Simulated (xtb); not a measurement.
Frequency calculation of C₃H₆GaN (part 1 of 2)

C₃H₆GaN, computed with GFN2-xTB (xtb 6.7.1).

The geometry was optimised with GFN2-xTB.

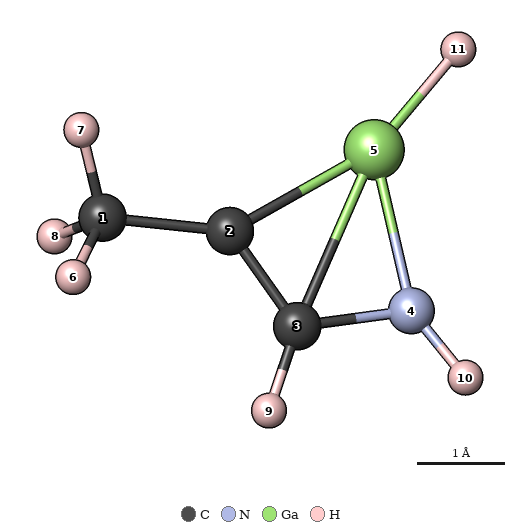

**Figure 1.** The structure (ball-and-stick view, seen at a tilt; atoms are numbered from 1 in the order of the input). Sticks mark near contacts. Bond lengths as drawn: C–C 1.35 to 1.50 Å, C–Ga 2.02 to 2.34 Å, C–H 1.08 to 1.09 Å, C–N 1.39 Å, Ga–H 1.62 Å, Ga–N 1.94 Å and H–N 1.01 Å.

## Input (mol.xyz)
```
11

C     -1.61500    -0.28854     0.81438
C     -0.35929    -0.03873     0.04050
C      0.84568     0.41142     0.45258
N      1.85012     0.39391    -0.50561
Ga     0.54110    -0.31586    -1.75091
H     -1.71075     0.44975     1.61082
H     -2.49092    -0.21519     0.17091
H     -1.61228    -1.28078     1.27092
H      1.06882     0.77752     1.44636
H      2.71676     0.84867    -0.25663
H      0.76578    -0.74220    -3.29332
```

## File detailed.inp
```
$chrg 0
$spin 0
$hess
   sccacc=0.05
$end
```

Run as:
```bash
xtb mol.xyz --gfn 2 --hess --input detailed.inp > xtb.out 2> xtb.err
```

## Log
```
* xtb version 6.7.1
   ID    Z sym.   atoms
    1    6 C      1-3
    2    7 N      4
    3   31 Ga     5
    4    1 H      6-11

           -------------------------------------------------
          |                Calculation Setup                |
           -------------------------------------------------

          program call               : xtb mol.xyz --gfn 2 --hess --input detailed.inp
          coordinate file            : mol.xyz
          omp threads                :                     1

           -------------------------------------------------
          |                 G F N 2 - x T B                 |
           -------------------------------------------------

      * Hamiltonian:
        H0-scaling (s, p, d)           1.850000    2.230000    2.230000
        zeta-weighting                 0.500000
      * Dispersion:
        s8                             2.700000
        a1                             0.520000
        a2                             5.000000
        s9                             5.000000
      * Repulsion:
        kExp                           1.500000    1.000000
        rExp                           1.000000
      * Coulomb:
        alpha                          2.000000
        third order                    shell-resolved
        anisotropic                    true
        a3                             3.000000
        a5                             4.000000
        cn-shift                       1.200000
        cn-exp                         4.000000
        max-rad                        5.000000

          ...................................................
          :                      SETUP                      :
          :.................................................:
          :  # basis functions                  32          :
          :  # atomic orbitals                  31          :
          :  # shells                           17          :
          :  # electrons                        26          :
          :  max. iterations                   250          :
          :  Hamiltonian                  GFN2-xTB          :
          :  restarted?                      false          :
          :  GBSA solvation                  false          :
          :  PC potential                    false          :
          :  electronic temp.          300.0000000     K    :
          :  accuracy                    1.0000000          :
          :  -> integral cutoff          0.2500000E+02      :
          :  -> integral neglect         0.1000000E-07      :
          :  -> SCF convergence          0.1000000E-05 Eh   :
          :  -> wf. convergence          0.1000000E-03 e    :
          :  Broyden damping             0.4000000          :
          :  net charge                          0          :
          :  unpaired electrons                  0          :
          ...................................................

 iter      E             dE          RMSdq      gap      omega  full diag
   1    -13.6616339 -0.136616E+02  0.122E+01    1.81       0.0  T
   2    -13.6936172 -0.319833E-01  0.696E+00    2.43       1.0  T
   3    -13.6797778  0.138394E-01  0.266E+00    1.94       1.0  T
   4    -13.6839866 -0.420875E-02  0.129E+00    2.23       1.0  T
   5    -13.6975073 -0.135207E-01  0.401E-01    2.24       1.0  T
   6    -13.6985217 -0.101437E-02  0.211E-01    2.19       1.0  T
   7    -13.6985478 -0.260887E-04  0.117E-01    2.20       1.0  T
   8    -13.6985537 -0.589720E-05  0.162E-02    2.20       1.9  T
   9    -13.6985546 -0.951322E-06  0.557E-03    2.20       5.4  T
  10    -13.6985547 -0.474243E-07  0.255E-03    2.20      11.8  T
  11    -13.6985547 -0.274933E-08  0.294E-04    2.20     102.6  T
  12    -13.6985547  0.370477E-10  0.147E-04    2.20     205.0  T

   *** convergence criteria satisfied after 12 iterations ***

         #    Occupation            Energy/Eh            Energy/eV
      -------------------------------------------------------------
         1        2.0000           -0.6261937             -17.0396
       ...           ...                  ...                  ...
         7        2.0000           -0.4841989             -13.1757
         8        2.0000           -0.4830261             -13.1438
         9        2.0000           -0.4556314             -12.3984
        10        2.0000           -0.4430560             -12.0562
        11        2.0000           -0.4163249             -11.3288
        12        2.0000           -0.3806976             -10.3593
        13        2.0000           -0.3341433              -9.0925 (HOMO)
        14                         -0.2534733              -6.8974 (LUMO)
        15                         -0.2062489              -5.6123
        16                         -0.1411751              -3.8416
        17                         -0.1176261              -3.2008
        18                          0.0011811               0.0321
       ...                                ...                  ...
        31                          1.1016390              29.9771
      -------------------------------------------------------------
                  HL-Gap            0.0806701 Eh            2.1951 eV
             Fermi-level           -0.2938083 Eh           -7.9949 eV

 SCC (total)                   0 d,  0 h,  0 min,  0.006 sec
 SCC setup                      ...        0 min,  0.000 sec (  1.542%)
 Dispersion                     ...        0 min,  0.000 sec (  0.884%)
 classical contributions        ...        0 min,  0.000 sec (  0.239%)
 integral evaluation            ...        0 min,  0.001 sec ( 16.239%)
 iterations                     ...        0 min,  0.003 sec ( 48.684%)
 molecular gradient             ...        0 min,  0.002 sec ( 30.395%)
 printout                       ...        0 min,  0.000 sec (  1.874%)

         :::::::::::::::::::::::::::::::::::::::::::::::::::::
         ::                     SUMMARY                     ::
         :::::::::::::::::::::::::::::::::::::::::::::::::::::
         :: total energy             -13.522770988064 Eh    ::
         :: gradient norm              0.000025970155 Eh/a0 ::
         :: HOMO-LUMO gap              2.195144170454 eV    ::
         ::.................................................::
         :: SCC energy               -13.698549403656 Eh    ::
         :: -> isotropic ES            0.022809954996 Eh    ::
         :: -> anisotropic ES          0.005525026347 Eh    ::
         :: -> anisotropic XC          0.006652352466 Eh    ::
         :: -> dispersion             -0.006266263439 Eh    ::
         :: repulsion energy           0.175778415592 Eh    ::
         :: add. restraining           0.000000000000 Eh    ::
         :: total charge              -0.000000000000 e     ::
         :::::::::::::::::::::::::::::::::::::::::::::::::::::

           -------------------------------------------------
          |                Numerical Hessian                |
           -------------------------------------------------
step length          :   0.00500
SCC accuracy         :   0.05000
Hessian scale factor :   1.00000
frozen atoms in %    :   0.00000    0
RMS gradient         :   0.00003
estimated CPU  time      0.01 min

writing file <hessian>.

 projected vibrational frequencies (cm⁻¹)
eigval :       -0.00    -0.00     0.00     0.00     0.00     0.00
eigval :       45.08   132.80   194.54   226.70   326.12   341.57
eigval :      367.20   408.15   422.66   633.29   832.98   962.75
eigval :     1014.82  1051.53  1120.27  1182.28  1222.93  1391.63
eigval :     1421.60  1469.89  1482.14  1584.14  2959.83  2994.98
eigval :     3006.31  3018.27  3422.42
           -------------------------------------------------
          |                Property Printout                |
           -------------------------------------------------

    * Orbital Energies and Occupations

         #    Occupation            Energy/Eh            Energy/eV
      -------------------------------------------------------------
         1        2.0000           -0.6261935             -17.0396
         2        2.0000           -0.6028755             -16.4051
         3        2.0000           -0.5730071             -15.5923
         4        2.0000           -0.5555051             -15.1161
         5        2.0000           -0.5193352             -14.1318
         6        2.0000           -0.4953217             -13.4784
         7        2.0000           -0.4841991             -13.1757
         8        2.0000           -0.4830262             -13.1438
         9        2.0000           -0.4556314             -12.3984
        10        2.0000           -0.4430556             -12.0562
        11        2.0000           -0.4163244             -11.3288
        12        2.0000           -0.3806977             -10.3593
        13        2.0000           -0.3341432              -9.0925 (HOMO)
        14                         -0.2534735              -6.8974 (LUMO)
        15                         -0.2062489              -5.6123
        16                         -0.1411752              -3.8416
        17                         -0.1176261              -3.2008
        18                          0.0011809               0.0321
        19                          0.0098801               0.2689
        20                          0.0689593               1.8765
        21                          0.0755958               2.0571
        22                          0.1573037               4.2805
        23                          0.1864418               5.0733
        24                          0.2075951               5.6489
       ...                                ...                  ...
        31                          1.1016389              29.9771
      -------------------------------------------------------------
                  HL-Gap            0.0806697 Eh            2.1951 eV
             Fermi-level           -0.2938083 Eh           -7.9949 eV

     #   Z          covCN         q      C6AA      α(0)
     1   6 C        3.752    -0.092    22.315     6.737
     2   6 C        2.834    -0.092    30.291     9.019
     3   6 C        3.467     0.047    21.883     7.028
     4   7 N        2.588    -0.317    28.179     7.884
     5  31 Ga       3.186     0.196   213.746    32.786
     6   1 H        0.924     0.048     2.349     2.397
     7   1 H        0.925     0.050     2.319     2.382
     8   1 H        0.924     0.044     2.394     2.420
     9   1 H        0.925     0.037     2.488     2.466
    10   1 H        0.860     0.149     1.404     1.856
    11   1 H        0.882    -0.071     4.653     3.377

 Mol. C6AA /au·bohr⁶  :       1916.698084
 Mol. C8AA /au·bohr⁸  :      83490.871869
 Mol. α(0) /au        :         78.351372

Wiberg/Mayer (AO) data.
largest (>0.10) Wiberg bond orders for each atom
```

Run time: the xtb run behind this (11 atoms in its input) took 0.36 s (wall time) on one thread of Intel Xeon at 2.7 GHz. The host was shared, so the time is rough.
